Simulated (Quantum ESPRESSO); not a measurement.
## CeO2 (invented, started as CdI2): band edges, effective masses and transport

Aim: where do the bands of CeO2 (invented, started as CdI2) have their extrema, how heavy are electrons and holes, and what Seebeck coefficient follows?

Method: DFT PBE, scalar-relativistic, plane waves, SSSP efficiency pseudopotentials, in Quantum ESPRESSO 7.5.

## (1) Starting point

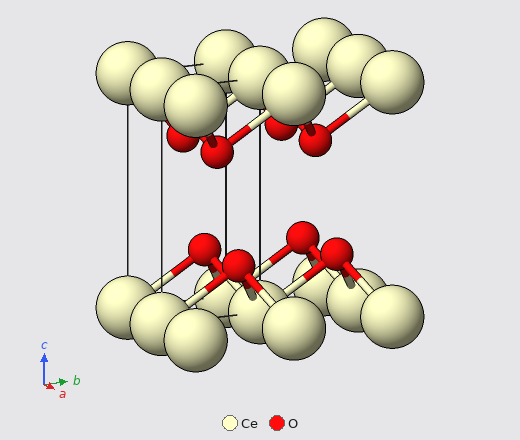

The starting structure, seen slightly off an axis (cerium light yellow, oxygen red). 2×2×1 cells are drawn. Bonds to atoms that aren't drawn are left out. Some periodic images of atoms are drawn too.

## (2) A first look on a coarse mesh

A cheap first run: it tells metal from semiconductor and sets the mesh and the occupations of what follows.

probe.in

```
&control
   calculation = 'scf'
   prefix = 'x'
   outdir = './tmp'
   pseudo_dir = './pseudo'
   tprnfor = .true.
   tstress = .true.
   verbosity = 'high'
/
&system
   ibrav = 0
   nat = 3
   ntyp = 2
   ecutwfc = 60.0
   ecutrho = 480.0
   occupations = 'smearing'
   smearing = 'gaussian'
   degauss = 0.01
/
&electrons
   conv_thr = 1.0d-07
   mixing_beta = 0.7
   electron_maxstep = 100
/
ATOMIC_SPECIES
 Ce    140.1160  Ce.upf
 O      15.9990  O.upf
CELL_PARAMETERS angstrom
     3.210261307    0.000000000    0.000000000
    -1.605130654    2.780167845    0.000000000
     0.000000000    0.000000000    5.521170000
ATOMIC_POSITIONS crystal
 Ce     0.000000000   0.000000000   0.000000000
 O      0.333333333   0.666666667   0.237375000
 O      0.666666667   0.333333333   0.762625000
K_POINTS automatic
 6 6 4 0 0 0
```

Run with:

```sh
> OMP_NUM_THREADS=1 mpirun -n 4 pw.x -nk 4 -in probe.in > probe.out
```

What it wrote:

```text
Program PWSCF v.7.5

     This program is part of the open-source Quantum ESPRESSO suite
     for quantum simulation of materials; please cite
         "P. Giannozzi et al., J. Phys.:Condens. Matter 21 395502 (2009);
         "P. Giannozzi et al., J. Phys.:Condens. Matter 29 465901 (2017);
         "P. Giannozzi et al., J. Chem. Phys. 152 154105 (2020);
     in publications or presentations arising from this work. More details at

     file Ce.upf: wavefunction(s)  6S 0P 5D 0D 4F 0F renormalized
     file O.upf: wavefunction(s)  2P renormalized
     Message from routine setup:
     using ibrav=0 with symmetry is DISCOURAGED, use correct ibrav instead

     G-vector sticks info
     --------------------
     sticks:   dense  smooth     PW     G-vecs:    dense   smooth      PW
     Sum        1213     595    187                58993    20841    3467

     Using Slab Decomposition

     bravais-lattice index     =            0
     lattice parameter (alat)  =       6.0665  a.u.
     unit-cell volume          =     332.5363 (a.u.)^3
     number of atoms/cell      =            3
     number of atomic types    =            2
     number of electrons       =        24.00
     number of Kohn-Sham states=           16
     kinetic-energy cutoff     =      60.0000  Ry
     charge density cutoff     =     480.0000  Ry
     scf convergence threshold =      1.0E-07
     mixing beta               =       0.7000
     number of iterations used =            8  plain     mixing
     Exchange-correlation= SLA  PW   PBX  PBC
                           (   1   4   3   4   0   0   0)

     celldm(1)=   6.066515  celldm(2)=   0.000000  celldm(3)=   0.000000
     celldm(4)=   0.000000  celldm(5)=   0.000000  celldm(6)=   0.000000

     crystal axes: (cart. coord. in units of alat)
               a(1) = (   1.000000   0.000000   0.000000 )
               a(2) = (  -0.500000   0.866025   0.000000 )
               a(3) = (   0.000000   0.000000   1.719851 )

     reciprocal axes: (cart. coord. in units 2 pi/alat)
               b(1) = (  1.000000  0.577350 -0.000000 )
               b(2) = (  0.000000  1.154701  0.000000 )
               b(3) = (  0.000000 -0.000000  0.581446 )

     PseudoPot. # 1 for Ce read from file:
     ./pseudo/Ce.upf
     Pseudo is Projector augmented-wave + core cor, Zval = 12.0
     Shape of augmentation charge: BESSEL
     Using radial grid of 1102 points,  8 beta functions with:
                l(1) =   0
                l(2) =   0
                l(3) =   1
                l(4) =   1
                l(5) =   2
                l(6) =   2
                l(7) =   3
                l(8) =   3
     Q(r) pseudized with 0 coefficients

     PseudoPot. # 2 for O  read from file:
     ./pseudo/O.upf
     Pseudo is Projector augmented-wave + core cor, Zval =  6.0
     Shape of augmentation charge: BESSEL
     Using radial grid of 1095 points,  4 beta functions with:
                l(1) =   0
                l(2) =   0
                l(3) =   1
                l(4) =   1
     Q(r) pseudized with 0 coefficients

     atomic species   valence    mass     pseudopotential
     Ce               12.00   140.11600     Ce( 1.00)
     O                 6.00    15.99900     O ( 1.00)

     12 Sym. Ops., with inversion, found

                                    s                        frac. trans.

      isym =  1     identity

 cryst.   s( 1) = (     1          0          0      )
                  (     0          1          0      )
                  (     0          0          1      )

 cart.    s( 1) = (  1.0000000  0.0000000  0.0000000 )
                  (  0.0000000  1.0000000  0.0000000 )
                  (  0.0000000  0.0000000  1.0000000 )

      isym =  2     180 deg rotation - cart. axis [1,0,0]

 cryst.   s( 2) = (     1          0          0      )
                  (    -1         -1          0      )
                  (     0          0         -1      )

 cart.    s( 2) = (  1.0000000  0.0000000  0.0000000 )
                  (  0.0000000 -1.0000000  0.0000000 )
                  (  0.0000000  0.0000000 -1.0000000 )

      isym =  3     120 deg rotation - cryst. axis [0,0,1]

 cryst.   s( 3) = (     0          1          0      )
                  (    -1         -1          0      )
                  (     0          0          1      )

 cart.    s( 3) = ( -0.5000000 -0.8660254  0.0000000 )
                  (  0.8660254 -0.5000000  0.0000000 )
                  (  0.0000000  0.0000000  1.0000000 )

      isym =  4     120 deg rotation - cryst. axis [0,0,-1]

 cryst.   s( 4) = (    -1         -1          0      )
                  (     1          0          0      )
                  (     0          0          1      )

 cart.    s( 4) = ( -0.5000000  0.8660254  0.0000000 )
                  ( -0.8660254 -0.5000000  0.0000000 )
                  (  0.0000000  0.0000000  1.0000000 )

      isym =  5     180 deg rotation - cryst. axis [0,1,0]

 cryst.   s( 5) = (    -1         -1          0      )
[...]
cart.    s( 5) = ( -0.5000000 -0.8660254  0.0000000 )
[...]
isym =  6     180 deg rotation - cryst. axis [1,1,0]

 cryst.   s( 6) = (     0          1          0      )
[...]
cart.    s( 6) = ( -0.5000000  0.8660254  0.0000000 )
[...]
isym =  7     inversion

 cryst.   s( 7) = (    -1          0          0      )
[...]
cart.    s( 7) = ( -1.0000000 -0.0000000  0.0000000 )
[...]
isym =  8     inv. 180 deg rotation - cart. axis [1,0,0]

 cryst.   s( 8) = (    -1          0          0      )
[...]
cart.    s( 8) = ( -1.0000000 -0.0000000  0.0000000 )
[...]
isym =  9     inv. 120 deg rotation - cryst. axis [0,0,1]

 cryst.   s( 9) = (     0         -1          0      )
[...]
cart.    s( 9) = (  0.5000000  0.8660254  0.0000000 )
[...]
isym = 10     inv. 120 deg rotation - cryst. axis [0,0,-1]

 cryst.   s(10) = (     1          1          0      )
[...]
cart.    s(10) = (  0.5000000 -0.8660254  0.0000000 )
[...]
isym = 11     inv. 180 deg rotation - cryst. axis [0,1,0]

 cryst.   s(11) = (     1          1          0      )
                  (     0         -1          0      )
                  (     0          0          1      )

 cart.    s(11) = (  0.5000000  0.8660254  0.0000000 )
                  (  0.8660254 -0.5000000  0.0000000 )
                  (  0.0000000  0.0000000  1.0000000 )

[...]
k = 0.0000-0.5774-0.2907 (  2596 PWs)   bands (ev):

[...]
occupation numbers
[...]
k = 0.1667 0.2887 0.0000 (  2619 PWs)   bands (ev):

[...]
occupation numbers
[...]
k = 0.1667 0.2887 0.1454 (  2611 PWs)   bands (ev):

[...]
occupation numbers
[...]
k = 0.1667 0.2887-0.2907 (  2624 PWs)   bands (ev):

[...]
occupation numbers
[...]
k = 0.1667 0.4811 0.0000 (  2604 PWs)   bands (ev):

[...]
occupation numbers
[...]
k = 0.1667 0.4811 0.1454 (  2599 PWs)   bands (ev):

[...]
occupation numbers
[...]
k = 0.1667 0.4811-0.2907 (  2606 PWs)   bands (ev):

[...]
occupation numbers
[...]
k = 0.3333 0.5774 0.0000 (  2604 PWs)   bands (ev):

[...]
occupation numbers
[...]
k = 0.3333 0.5774 0.1454 (  2607 PWs)   bands (ev):

[...]
occupation numbers
[...]
k = 0.3333 0.5774-0.2907 (  2592 PWs)   bands (ev):

[...]
occupation numbers
[...]
k = 0.0000 0.1925-0.1454 (  2628 PWs)   bands (ev):

[...]
occupation numbers
[...]
k = 0.0000 0.3849-0.1454 (  2611 PWs)   bands (ev):

   -25.5303 -11.5754 -10.1327  -7.7570  -7.1692  -5.5247   4.4782   4.9798
     5.0888   6.0294   6.4339   6.7745   8.8003   8.9340   9.1670   9.3133

     occupation numbers
     1.0000   1.0000   1.0000   1.0000   1.0000   1.0000   1.0000   1.0000
     1.0000   1.0000   1.0000   1.0000   0.0000   0.0000   0.0000   0.0000

          k =-0.1667 0.4811-0.1454 (  2599 PWs)   bands (ev):

   -25.3539 -11.8440 -10.2048  -8.2895  -6.9962  -5.8427   4.5130   5.0379
     5.1906   6.1930   6.6574   6.9342   8.8555   8.9470   9.2049   9.2731

     occupation numbers
     1.0000   1.0000   1.0000   1.0000   1.0000   1.0000   1.0000   1.0000
     1.0000   1.0000   1.0000   1.0000   0.0000   0.0000   0.0000   0.0000

     the Fermi energy is     7.9564 ev

!    total energy              =    -565.63110353 Ry
     total all-electron energy =      -783.324888 Ry
     estimated scf accuracy    <       0.00000009 Ry
     smearing contrib. (-TS)   =      -0.00000000 Ry
     internal energy E=F+TS    =    -565.63110353 Ry

     The total energy is F=E-TS. E is the sum of the following terms:
     one-electron contribution =     -50.43766374 Ry
     hartree contribution      =      40.89684865 Ry
     xc contribution           =     -28.76960262 Ry
     ewald contribution        =    -103.49301324 Ry
     one-center paw contrib.   =    -423.82767258 Ry
      -> PAW hartree energy AE =      44.51172466 Ry
      -> PAW hartree energy PS =     -44.32565795 Ry
      -> PAW xc energy AE      =    -417.06066671 Ry
      -> PAW xc energy PS      =      12.10340124 Ry
      -> total E_H with PAW    =      41.08291537 Ry
      -> total E_XC with PAW   =    -433.72686809 Ry

     convergence has been achieved in  26 iterations

     Forces acting on atoms (cartesian axes, Ry/au):

     atom    1 type  1   force =     0.00000000   -0.00000000    0.00000000
     atom    2 type  2   force =    -0.00000000   -0.00000000   -0.07940693
     atom    3 type  2   force =     0.00000000    0.00000000    0.07940693
     The non-local contrib.  to forces
     atom    1 type  1   force =     0.00000000   -0.00000000    0.00000000
     atom    2 type  2   force =    -0.00000000   -0.00000000   -0.81615565
     atom    3 type  2   force =     0.00000000    0.00000000    0.81615565
     The ionic contribution  to forces
     atom    1 type  1   force =    -0.00000000   -0.00000000   -0.00000000
     atom    2 type  2   force =     0.00000001   -0.00000000   11.91513803
     atom    3 type  2   force =    -0.00000001    0.00000000  -11.91513803
     The local contribution  to forces
     atom    1 type  1   force =     0.00000000    0.00000000   -0.00000000
     atom    2 type  2   force =     0.00000013   -0.00000007  -11.18482076
     atom    3 type  2   force =    -0.00000013    0.00000007   11.18482076
     The core correction contribution to forces
     atom    1 type  1   force =     0.00000000    0.00000000   -0.00000000
     atom    2 type  2   force =     0.00000000   -0.00000000    0.00676975
     atom    3 type  2   force =    -0.00000000    0.00000000   -0.00676975
     The Hubbard contrib.    to forces
     atom    1 type  1   force =     0.00000000    0.00000000    0.00000000
     atom    2 type  2   force =     0.00000000    0.00000000    0.00000000
     atom    3 type  2   force =     0.00000000    0.00000000    0.00000000
     The SCF correction term to forces
     atom    1 type  1   force =     0.00000000    0.00000000    0.00000000
     atom    2 type  2   force =    -0.00000000    0.00000000   -0.00033830
     atom    3 type  2   force =     0.00000000   -0.00000000    0.00033830

     Total force =     0.112298     Total SCF correction =     0.000478

     Computing stress (Cartesian axis) and pressure

          total   stress  (Ry/bohr**3)                   (kbar)     P=      146.89
   0.00207657   0.00000000   0.00000000          305.47        0.00        0.00
   0.00000000   0.00207657   0.00000000            0.00      305.47        0.00
   0.00000000   0.00000000  -0.00115760            0.00        0.00     -170.29

     kinetic stress (kbar)  16573.87      0.00      0.00
                                0.00  16573.87      0.00
                                0.00      0.00  16373.95

     local   stress (kbar) -25018.38      0.00     -0.00
                                0.00 -25018.38      0.00
                               -0.00      0.00  15658.43

     nonloc. stress (kbar)   8168.45      0.00      0.00
                                0.00   8168.45      0.00
                                0.00     -0.00   8163.95

     hartree stress (kbar)  11289.17     -0.00     -0.00
                               -0.00  11289.17     -0.00
                               -0.00     -0.00  -4486.69

     exc-cor stress (kbar)  -1897.26     -0.00      0.00
                               -0.00  -1897.26     -0.00
                                0.00     -0.00  -1911.34

     corecor stress (kbar)  -1936.35      0.00     -0.00
                                0.00  -1936.35      0.00
                               -0.00      0.00  -1934.15

     ewald   stress (kbar)  -6874.03     -0.00      0.00
                               -0.00  -6874.03     -0.00
                                0.00     -0.00 -32034.46

     hubbard stress (kbar)      0.00      0.00      0.00
                                0.00      0.00      0.00
                                0.00      0.00      0.00

     DFT-D   stress (kbar)      0.00      0.00      0.00
[...]
XDM     stress (kbar)      0.00      0.00      0.00
[...]
dft-nl  stress (kbar)      0.00      0.00      0.00
                                0.00      0.00      0.00
                                0.00      0.00      0.00

     TS-vdW  stress (kbar)      0.00      0.00      0.00
                                0.00      0.00      0.00
                                0.00      0.00      0.00

     MDB     stress (kbar)      0.00      0.00      0.00
                                0.00      0.00      0.00
                                0.00      0.00      0.00

     3D-RISM stress (kbar)      0.00      0.00      0.00
                                0.00      0.00      0.00
                                0.00      0.00      0.00

     Writing all to output data dir ./tmp/x.save/ :
     XML data file, charge density, pseudopotentials, collected wavefunctions

   JOB DONE.
```

It took 29 s on 4 MPI ranks of Arm Neoverse V2, shared host; peak memory 0.22 GiB; 1.9 min of CPU time.

A gap read on the k-mesh alone can miss the band edges.

This step gave:

- free energy: -7695.8032 eV
- energy per atom: -2565.2677 eV
- volume per atom: 16.43 Å³
- pressure: 14.69 GPa
- gap on the ground-state mesh: 1.223 eV

Force by atom:

```
atom  x (eV/Å)  y (eV/Å)  z (eV/Å)  size
 Ce1      0.00      0.00      0.00  0.00
  O2      0.00      0.00     -2.04  2.04
  O3      0.00      0.00      2.04  2.04
```

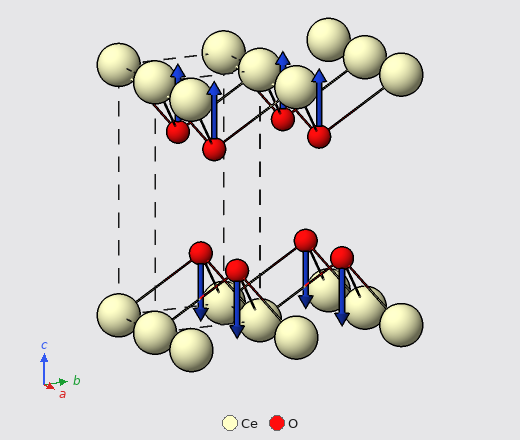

Force as arrows, the longest 2.04 eV/Å. Bonds to atoms that aren't drawn are left out. 2×2×1 cells are drawn. Some periodic images of atoms are drawn too.

The cell starts compressed (14.7 GPa), and the mesh shows a gap of 1.22 eV.

(Part 1 of 7 ends here.)

[Launcher and loader lines and one remark on files are left out of these logs.]

[Logs are printed without paths, hosts, clocks, repeated set-up lines and the standing remarks that a program may print on its own settings, such as how far it seeks lower states.]

[Hosts, paths, dates, database ids (printed as entryN), source tags and the programs' standing remarks are cut or masked in the printed files.]
